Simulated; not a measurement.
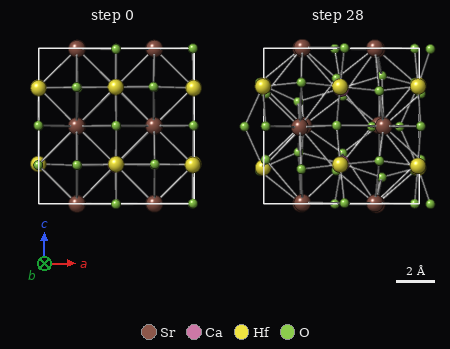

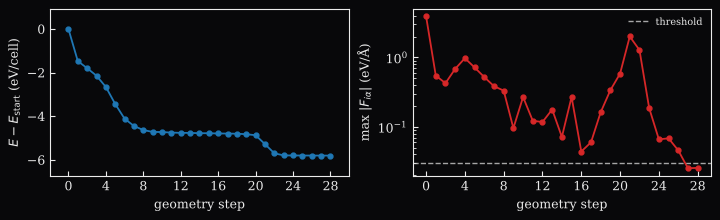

First and last geometry of a relaxation of a defect cell of composition Sr$_{8}$Ca$_{2}$Hf$_{6}$O$_{24}$, with the history of the run. A ball-and-stick model of the cell of the calculation (origin shifted), seen along the b axis.

These are results of DFT, PBEsol, PAW, plane waves, not measurements.

Input
```yaml
crystal:
  lattice:
    - [8.211132, 0.000000, 0.000000]
    - [0.000000, 8.211132, 0.000000]
    - [0.000000, 0.000000, 8.211132]
  atoms:
    - { symbol: Sr, position: [0.998216, 0.000230, 0.999507] }
    - { symbol: Sr, position: [0.000060, 0.999354, 0.497314] }
    - { symbol: Sr, position: [0.002945, 0.502492, 0.999205] }
    - { symbol: Sr, position: [0.002100, 0.504876, 0.499666] }
    - { symbol: Sr, position: [0.496437, 0.995114, 0.001422] }
    - { symbol: Sr, position: [0.499631, 0.998479, 0.499165] }
    - { symbol: Sr, position: [0.499414, 0.498262, 0.998397] }
    - { symbol: Sr, position: [0.497504, 0.503880, 0.499752] }
    - { symbol: Ca, position: [0.251660, 0.249480, 0.252092] }
    - { symbol: Ca, position: [0.249358, 0.247878, 0.750303] }
    - { symbol: Hf, position: [0.250221, 0.753202, 0.251422] }
    - { symbol: Hf, position: [0.252637, 0.754880, 0.754096] }
    - { symbol: Hf, position: [0.752469, 0.246660, 0.248309] }
    - { symbol: Hf, position: [0.751281, 0.250899, 0.755256] }
    - { symbol: Hf, position: [0.752119, 0.754063, 0.244281] }
    - { symbol: Hf, position: [0.746840, 0.746127, 0.748809] }
    - { symbol: O, position: [0.254721, 0.247243, 0.000541] }
    - { symbol: O, position: [0.252595, 0.250757, 0.499146] }
    - { symbol: O, position: [0.252160, 0.751972, 0.002837] }
    - { symbol: O, position: [0.251564, 0.746124, 0.496493] }
    - { symbol: O, position: [0.753658, 0.248042, 0.001055] }
    - { symbol: O, position: [0.745699, 0.247244, 0.498756] }
    - { symbol: O, position: [0.751405, 0.748684, 0.003492] }
    - { symbol: O, position: [0.748316, 0.752804, 0.500885] }
    - { symbol: O, position: [0.004677, 0.247924, 0.245292] }
    - { symbol: O, position: [0.002633, 0.248846, 0.746373] }
    - { symbol: O, position: [0.997054, 0.748859, 0.251313] }
    - { symbol: O, position: [0.999540, 0.752078, 0.749574] }
    - { symbol: O, position: [0.495539, 0.247962, 0.249501] }
    - { symbol: O, position: [0.500687, 0.247427, 0.748094] }
    - { symbol: O, position: [0.493409, 0.752042, 0.253843] }
    - { symbol: O, position: [0.501663, 0.748330, 0.755138] }
    - { symbol: O, position: [0.251333, 0.998073, 0.253939] }
    - { symbol: O, position: [0.249243, 0.000410, 0.752333] }
    - { symbol: O, position: [0.249192, 0.498705, 0.247174] }
    - { symbol: O, position: [0.252201, 0.496670, 0.747459] }
    - { symbol: O, position: [0.751421, 0.000851, 0.250769] }
    - { symbol: O, position: [0.750040, 0.999601, 0.748633] }
    - { symbol: O, position: [0.751247, 0.498233, 0.251079] }
    - { symbol: O, position: [0.750677, 0.501468, 0.749428] }
  symmetry: { detect: false }
kpoints:
  mp_grid: { grid: [1, 1, 1], shift: [0.25, 0.25, 0.25] }
hamiltonian:
  xc: pbesol
scf:
  occupations: { method: fermi_dirac, width: 0.01 }
relax:
  f_tol: 0.03
  max_steps: 80
  escape_saddle: false
  adjacent_minimum: "off"
output:
  forces: true
  eigenvalues: true
  populations: true
```

Command:
```bash
dft run in.yaml --threads 7 --pin off --max-ram 13300MiB --runs-dir r --events-out ev --progress --plain
```

> Read the history and describe the run.

It converged. O17 moves most: 1.61 Å along +a. By element the largest moves are O 1.61 Å, Sr 0.34 Å, Hf 0.20 Å, Ca 0.10 Å. The cell doesn't change. Near-neighbour distances that change, for instance: O17–O21 4.097 → 1.471 Å, Sr1–O17 2.924 → 4.330 Å, Sr3–O17 2.944 → 4.238 Å, Sr3–O21 2.925 → 3.783 Å. Near contacts open: Sr1–O17 (2.92 → 4.33 Å), Sr3–O17 (2.94 → 4.24 Å). Bond angles that change, for instance: Ca9–O17–Ca10 178.0° → 101.9°, Sr5–O17–Sr7 91.9° → 155.6°, Hf13–O21–Hf14 179.1° → 130.9°. The energy falls by 5.804 eV per cell of the calculation in 28 geometry steps. The largest force component goes from 3.9 to 0.026 eV/Å.

Limits of the set-up: the periodic images lie only 8.2 Å apart, so the values are limited by the cell's size.

Timing: the PBEsol relaxation behind this (40 atoms in its input) took 2.8 min on 7 threads of Arm Neoverse V2. The host was shared, and the program was a development build.
